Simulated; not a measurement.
**Single-point calculation, with input and output: CH$_{7}$BFNSi**

CH$_{7}$BFNSi, computed with B97/6-311+G**, RKS, dispersion D3(BJ), sfX2C.

The geometry comes from this level: PBE0-D4/def2-TZVP.

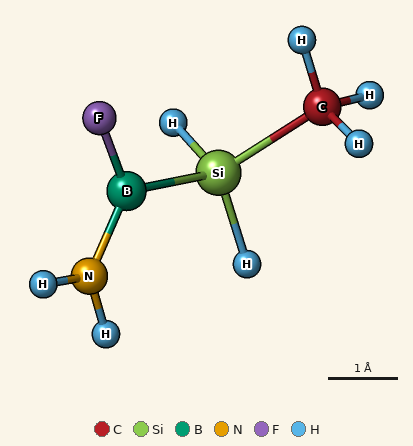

Fig. 1: The input geometry (ball-and-stick view, seen at a tilt).

## Input
```yaml
crystal:
  periodic: [false, false, false]
  atoms:
    - {symbol: C, position_ang: [-1.831300, 0.418600, -0.759800]}
    - {symbol: Si, position_ang: [-0.523600, -0.728100, -0.051000]}
    - {symbol: B, position_ang: [1.017300, 0.297700, 0.785900]}
    - {symbol: N, position_ang: [2.354000, 0.047600, 0.487900]}
    - {symbol: F, position_ang: [0.755000, 1.274900, 1.675000]}
    - {symbol: H, position_ang: [-1.415300, 1.038800, -1.556800]}
    - {symbol: H, position_ang: [-2.670200, -0.147100, -1.170200]}
    - {symbol: H, position_ang: [-2.214800, 1.082400, 0.018400]}
    - {symbol: H, position_ang: [-0.000300, -1.627400, -1.124400]}
    - {symbol: H, position_ang: [-1.147500, -1.610900, 0.978700]}
    - {symbol: H, position_ang: [3.111700, 0.556100, 0.916500]}
    - {symbol: H, position_ang: [2.641900, -0.657700, -0.166200]}
basis:
  gaussian:
    orbitals: 6-311+G_st__st_.json
    nuclear_model: gaussian
scf:
  lower_state_search: full
accuracy: low
hamiltonian:
  xc: {name: B97}
  dispersion: {method: d3bj, functional: r2scan}
  pseudopotentials:
    relativity: scalar
output:
  orbitals: {seedname: orbitals}
```

Launch command:
```bash
dft run in.yaml --threads 1 --pin off --max-ram 2610MiB --events-out events.jsonl --progress --plain --runs-dir runs
```

## The program's output
```
Warning: the engine holds no damping parameters fitted to this dispersion correction and functional, so the run takes those fitted to r2scan beside the three-body term, which d3bj leaves out (hamiltonian.dispersion, under Limitations)
Functional definition: B97
  name "B97"
  parameter cx = 0.1943
  parameter cx0 = 0.8094
  parameter cx1 = 0.5073
  parameter cx2 = 0.7481
  parameter css0 = 0.1737
  parameter css1 = 2.3487
  parameter css2 = -2.4868
  parameter cos0 = 0.9454
  parameter cos1 = 0.7471
  parameter cos2 = -4.5961
  exchange = spin_sum(e_x_unif_s*poly(b97_u_x, cx0, cx1, cx2)) + cx*exact_x
  correlation = spin_sum(e_c_pw_same_spin*poly(b97_u_same, css0, css1, css2))
      + integral(e_c_pw_opposite_spin*poly(b97_u_opposite, cos0, cos1, cos2))
1316 factors; their error is unknown
mean field evaluation 1: about -13920.2418 eV, gradient 8.0e1 eV
mean field evaluation 2: about -13908.4576 eV, gradient 1.0e2 eV
mean field evaluation 4: about -13932.7480 eV, gradient 6.4e0 eV
mean field evaluation 8: about -13932.8354 eV, gradient 1.4e-1 eV
mean field evaluation 16: about -13932.8233 eV, gradient 4.1e-5 eV
mean field -13932.82334565 eV, -512.0218139456 hartree, gradient 4.1e-5 eV, S^2 0.000000; 0 other end points of the search recorded, 0 dependent functions left out
reference -13932.82339539 eV, -512.0218157736 hartree; 24, 24 occupied and 137, 137 virtual orbitals, 1316 factors
Total energy: -13932.88794660 eV, -512.0241879867 hartree
Relativity: scalar
```

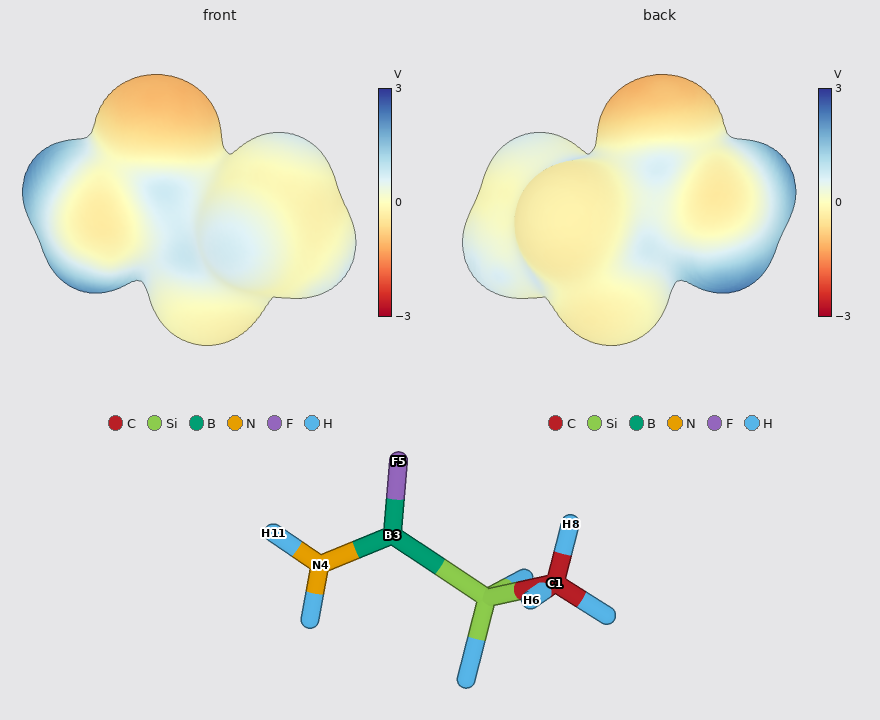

Fig. 2: The molecular electrostatic potential painted on the density surface at 0.002 e/bohr³, seen at a tilt and from behind; the colour scale runs from red (negative) to blue (positive). The bare structure is drawn below in the same view.

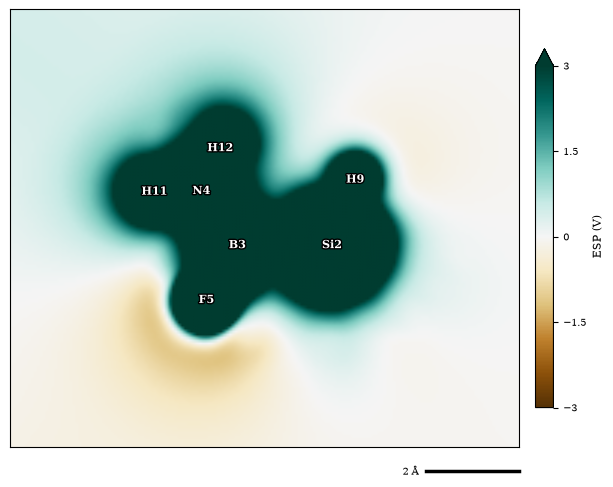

Fig. 3: Electrostatic potential on the plane of atoms Si2, B3 and N4. The section cuts through Si, B, N, F and H sites.

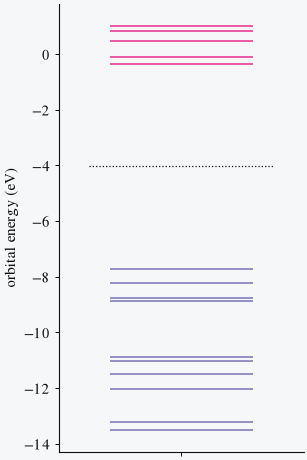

Fig. 4: Orbital energies near the frontier; the dotted line parts filled from empty levels, and levels within 0.02 eV of each other stand side by side. Highest filled −7.70 eV, lowest empty −0.35 eV, 7.35 eV apart.

## Key numbers

- outcome: converged
- total energy: −512.024188 hartree
- SCF energy: −512.021816 hartree
- dispersion energy: −0.002372 hartree
- basis functions: 161
- SCF solution under orbital rotations: stable
- HOMO: −7.70 eV
- LUMO: −0.35 eV
- hardware: 1 thread of Intel Xeon @ 2.50GHz (Skylake/Cascade Lake), 64 GiB of memory available, shared host
- wall time: 15 s
- peak memory: 0.41 GiB

## Remarks

The program warns: the dispersion correction has no parameters fitted for this combination and takes those fitted for r2SCAN. The input asks for low accuracy.
